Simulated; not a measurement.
BaTe: single-point calculation

BaTe (Pm-3m, 2 atoms in the cell), set up with DFT, PBE, plane waves, norm-conserving potentials, spin-orbit coupling.

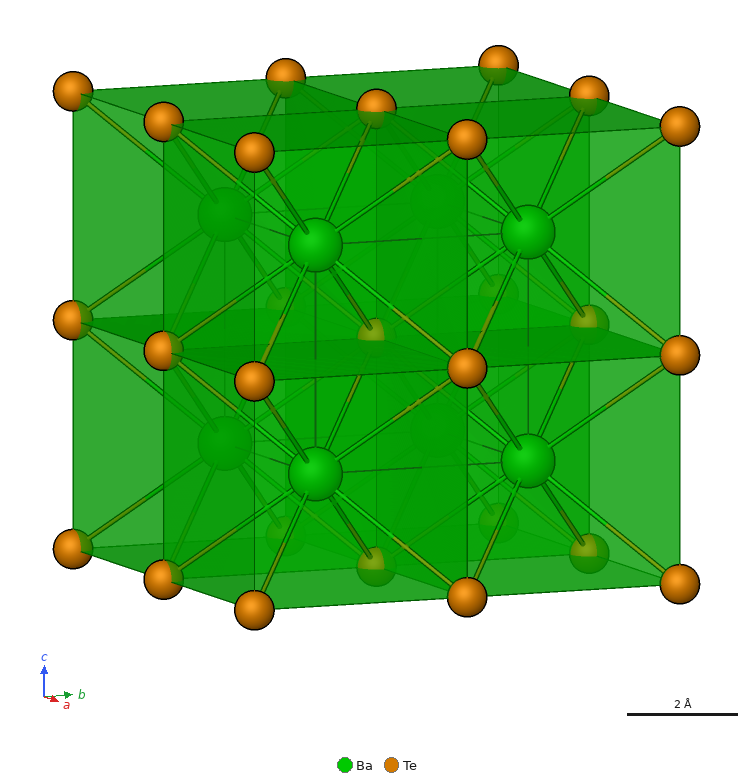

*The structure (polyhedral view of the cell of the calculation, seen slightly off an axis; polyhedra are completed across the faces of the cell).*

## Outcome

- outcome: refused by the program
- space group (tolerance 0.01 Å): Pm-3m (221)
- hardware: 1 thread of Arm Neoverse V1, 24 GiB of memory available, shared host

## Diagnosis

A setting was made wrong on purpose: spin-orbit coupling on scalar files (`magnetization` and `hamiltonian.pseudopotentials`). The program refused the input: “3 input errors — fix all and re-run 1. inconsistent input (magnetization.spin_orbit, magnetization.noncollinear): true requires noncollinear: true — spin–orbit coupling acts on 2-spinor wavefunctions; set both flags 2 …”

## The input
```yaml
crystal:
  lattice:
    - [4.2423568297, 0.0, 0.0]
    - [0.0, 4.2423568297, 0.0]
    - [0.0, 0.0, 4.2423568297]
  atoms:
    - { symbol: Ba, position: [0.0, 0.0, 0.0] }
    - { symbol: Te, position: [0.5, 0.5, 0.5] }
kpoints:
  mp_grid: { grid: [9, 9, 9] }
  band_path:
    path:
      - [0.0, 0.0, 0.0]
      - [0.0, 0.5, 0.0]
      - [0.5, 0.5, 0.0]
      - [0.0, 0.0, 0.0]
      - [0.5, 0.5, 0.5]
      - [0.0, 0.5, 0.0]
      - [0.5, 0.5, 0.5]
      - [0.5, 0.5, 0.0]
    npoints: 14
scf:
  occupations: { method: fermi_dirac, width: 0.05 }
  max_iter: 60
hamiltonian:
  xc: pbe
  pseudopotentials: { kind: nc }
output:
  forces: true
  stress: true
  eigenvalues: true
  efg: { contact_densities: true }
  populations: true
magnetization:
  spin_polarized: true
  spin_orbit: true
```

Launch command:
```bash
dft run input.yaml --threads 1 --pin off --max-ram 2048MiB --backend cpu --events-out ev --progress --plain --runs-dir out
```

## Output
```
Error: 3 input errors — fix all and re-run
  1. inconsistent input (magnetization.spin_orbit, magnetization.noncollinear): true requires noncollinear: true — spin–orbit coupling acts on 2-spinor wavefunctions; set both flags
  2. inconsistent input (magnetization.spin_orbit, hamiltonian.pseudopotentials.kind): true requires a fully-relativistic hamiltonian.pseudopotentials.kind (nc_fr or paw_fr), or kind: all_electron without datasets and paw, which then solves Dirac's equation on LAPW. paw_fr resolves this project's PAW files (source: dft) by j as it reads them
```

Timing: the run behind this (2 atoms in its input) lasted 0.03 s of wall time on one thread of Arm Neoverse V1. The machine was shared with other jobs. The program was a development build.
